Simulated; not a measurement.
Single-point calculation, with input and output: B

The run: single-point calculation of B (P-1, 6 atoms in the cell). Method and program: DFT PBEsol, scalar-relativistic, plane waves, PAW, no spin polarisation.

The structure was built on a prototype by a generator; it need not be a known phase. It belongs to a series of runs on one base structure; here: the structure that the rattled omega type (P6/mmm, No. 191) fell into. Figures and captions count atoms from 1; the log counts them from 0 in places.

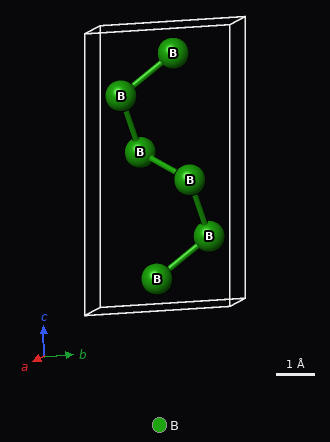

**Figure 1.** The input geometry (ball-and-stick view of the cell of the calculation, seen slightly off an axis).

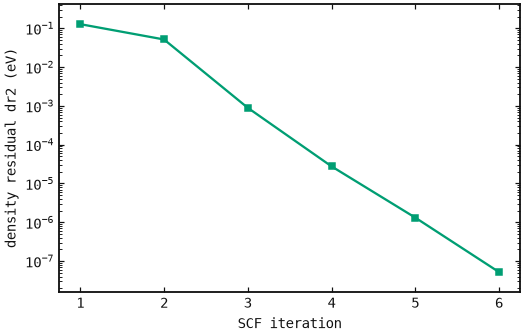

**Figure 2.** Convergence of the self-consistent field: density residual dr2 against the SCF iteration. The residual falls at every step.

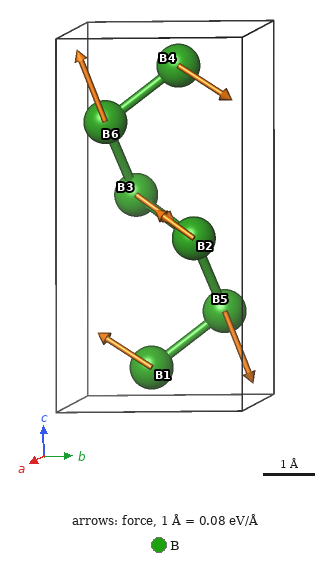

**Figure 3.** Forces on the atoms as orange arrows (ball-and-stick view of the cell of the calculation, seen slightly off an axis; atoms are numbered from 1 in the order of the input). The largest act on B5, B6 (0.12 eV/Å); B1, B4 (0.11 eV/Å); B2, B3 (0.08 eV/Å). The geometry is not a stationary point of this energy.

The input that produced these results follows, with the program's output.

Input file:
```yaml
crystal:
  lattice:
    - [1.6323951561, 0.0, 0.0]
    - [0.0703180361, 4.0618893333, 0.0]
    - [0.0015044404, 0.7568079862, 7.5813064852]
  atoms:
    - { symbol: B, position: [0.7512717578, 0.4708611736, 0.1075083486] }
    - { symbol: B, position: [0.7418591663, 0.6958706371, 0.4518523155] }
    - { symbol: B, position: [0.2581408337, 0.3041293629, 0.5481476845] }
    - { symbol: B, position: [0.2487282422, 0.5291388264, 0.8924916514] }
    - { symbol: B, position: [0.2382949456, 0.775519308, 0.2341073331] }
    - { symbol: B, position: [0.7617050544, 0.224480692, 0.7658926669] }
basis:
  ecutwfc: 420
kpoints:
  mp_grid: { grid: [10, 4, 4] }
hamiltonian:
  xc: pbesol
scf:
  occupations: { method: gaussian, width: 0.1 }
  lower_state_search: "off"
output:
  forces: true
  stress: true
  eigenvalues: true
```

Log:
```
Engine: dft, aarch64-unknown-linux-gnu
Pseudopotentials: kind: paw
Pseudopotential: B, paw, valence charge 3, recommended cutoff 420 eV (normal), B.paw
Functional definition: PBEsol
  exchange = pbesol_x
  correlation = pbesol_c
Crystal: 6 atoms, lattice volume = 50.269 Å³
Basis set: ecut = 420 eV, 985 PW (Γ), exchange–correlation on 24×60×108 points (8 copies of the dense FFT grid, shifted against one another)
Bands: 15, of which v1, the nominal top of the filled ones, is band 9 counted from 1 (8 counted from 0)
Symmetry: 2 space group operations
Space group: P-1 (ITA 2), of the structure as read, at distance tolerance 3.7e-5 Å
k-points: 84 of 160
Non-local potential: B, projectors of the file, l = 0: 2, l = 1: 2, l = 2: 1
PAW form: soft (Blöchl's): semilocal exchange-correlation on the pseudo side does not see the compensation charge
PAW frozen core: B, regenerated for the run's functional, and the local potential with it (the file was generated under x = pbe(κ = 0.804, μ = 0.2195149727645171), c = pbe(β = 0.06672455060314922))
PAW one-centre angular grid: B, 110 points (default); XC on 64 Gauss nodes
Initial density: superposition of atomic densities (neutral atoms: chi_scale 0, normalization atom), corrected by the library's trained network
Initial wavefunctions: pseudopotential atomic-orbital guess
Functional: x = pbesol(κ = 0.804, μ = 0.12345679012345678), c = pbesol(β = 0.046)
SCF iter   1: F=—  HF=-912.828526 eV  |F-HF|=—  |Δ(HF+E_count)|=         —  Δρ=1.25e-2  dr2=1.28e-1  ethr=1.77e-3  ⟨swp⟩=5.5  Hψ=7246  notcnv=0
preconditioner: auto → Kerker (q_TF=auto, 2.299 Å⁻¹)  [metal: Δε(μ)=0.037 eV  Ē_g=11.734 eV  σ=0.100 eV  W_gap=0.20  n_scr=12 (ndim 8)  ℏωp=22.2 eV  f_vac=0.000  D(μ)=1.07/eV (n_scr^D=10)]
SCF iter   2: F=—  HF=-912.799786 eV  |F-HF|=—  |Δ(HF+E_count)|=   2.87e-2  Δρ=7.48e-3  dr2=5.16e-2  ethr=7.09e-4  ⟨swp⟩=1.0  Hψ=1932  notcnv=0
SCF iter   3: F=—  HF=-912.779397 eV  |F-HF|=—  |Δ(HF+E_count)|=   2.04e-2  Δρ=1.15e-3  dr2=8.94e-4  ethr=2.87e-4  ⟨swp⟩=2.4  Hψ=2150  notcnv=0
SCF iter   4: F=—  HF=-912.779484 eV  |F-HF|=—  |Δ(HF+E_count)|=   8.76e-5  Δρ=2.10e-4  dr2=2.77e-5  ethr=4.97e-6  ⟨swp⟩=2.4  Hψ=1836  notcnv=0
SCF iter   5: F=—  HF=-912.779509 eV  |F-HF|=—  |Δ(HF+E_count)|=   2.50e-5  Δρ=5.04e-5  dr2=1.32e-6  ethr=1.54e-7  ⟨swp⟩=2.0  Hψ=1648  notcnv=0  defer=53
SCF iter   6: F=-912.779511 eV  HF=-912.779511 eV  |F-HF|=3.09e-8  |Δ(HF+E_count)|=   1.49e-6  Δρ=9.84e-6  dr2=5.21e-8  ethr=5.56e-10  ⟨swp⟩=8.9  Hψ=6505  notcnv=0
SCF 1 converged in 6 iterations: F = -912.779511 eV  dr2 = 5.21e-8
  greatest PAW one-centre occupation: 0.536 electrons in one spin orbital (limit 2), on the B atom at site 3 (counted from 0), in its partial waves of l = 0
SCF converged after 6 iterations
Free energy (F): -912.779511 eV
Harris-Foulkes:  -912.779511 eV  (|F-HF|=3.09e-8)
Internal energy: -912.774726 eV  (E = F + TS)
E sigma→0 (E₀):  -912.777118 eV
Entropy (-TS):   -0.004785 eV (-0.797 meV/atom)
Fermi energy:    8.122968 eV
--- Per-component energies (eV) ---
  E_band       = 10.530660
  E_kinetic    = 295.076184
  E_local      = -273.684284  (includes V_loc(G=0)·N_el)
  E_nonlocal   = 69.202508
  E_hartree    = 81.931572
  E_xc         = -191.230554
  E_vxc        = -227.620755  (∫ρ·V_xc dr)
  E_paw        = -452.943487  (= ΣΔE_a)
  E_vpaw       = -16.306107  (= ΣTr[D̂ρ^β])
  E_aug_tail   = -0.000021  (compensation charges beyond the density's cutoff)
  E_ewald      = -441.214910
  E_core_change = 0.088266  (= ΣΔE_core)
  E_smearing   = -0.004785  (= −TS)
  E_closure    = 0.000000  (closes the sum)
  Σ components = -912.779511   (vs F -912.779511, Δ=0.00e0)
--- Forces (eV/Å), atoms counted from 1 ---
  atom   1  B     -0.00413960    -0.09040077     0.05725692
  atom   2  B     -0.00547390    -0.06640663     0.04633710
  atom   3  B      0.00547390     0.06640663    -0.04633710
  atom   4  B      0.00413960     0.09040077    -0.05725692
  atom   5  B      0.00538092     0.04033964    -0.11776649
  atom   6  B     -0.00538092    -0.04033964     0.11776649
  max |Σ_I F_I| component: 1.39e-17 eV/Å
--- Stress (GPa, compression-positive) ---
       -3.460542       0.044794      -0.052380
        0.044794       1.277657      -0.006803
       -0.052380      -0.006804       2.726340
  P = ⅓ Tr σ = 0.1812 GPa (1.812 kbar)
--- Band table (eV; the first three rows and the last of 84) ---
  k-point 0: bands = ["-8.4194", "-6.6662", "-6.5748", "-2.0964", "-1.8025", "0.5851", "2.3522", "3.6049", "4.0695", "4.6346", "4.7221", "5.8264", "11.4940", "13.3251", "13.6582"]
  k-point 1: bands = ["-8.3054", "-7.3964", "-5.6531", "-3.2397", "-0.8078", "0.5702", "2.4335", "3.3346", "3.7740", "4.5710", "5.0801", "5.9374", "11.8786", "12.5195", "13.3873"]
  k-point 2: bands = ["-8.0011", "-7.9222", "-4.6724", "-4.3360", "-0.2696", "0.5291", "2.5169", "3.1654", "3.5354", "4.3576", "5.3905", "6.1038", "11.5466", "12.6497", "14.0768"]
  k-point 83: bands = ["0.9901", "1.0061", "1.1278", "1.1513", "1.6543", "1.6604", "11.4640", "11.4787", "12.4686", "12.5218", "12.7010", "12.8841", "13.8550", "14.0003", "14.3833"]
```

Results in brief:

```csv
quantity,value
outcome,converged
space group (tolerance 0.01 Å),P-1 (2)
electrons treated,18
free energy,−912.7795 eV
Fermi energy,8.123 eV
gap on the k-point mesh,none (metallic)
pressure,0.18 GPa
largest force (length of the vector),0.125 eV/Å
hardware,"1 thread of an Arm (aarch64) CPU, shared host"
wall time,2.7 s
peak memory,0.32 GiB
```
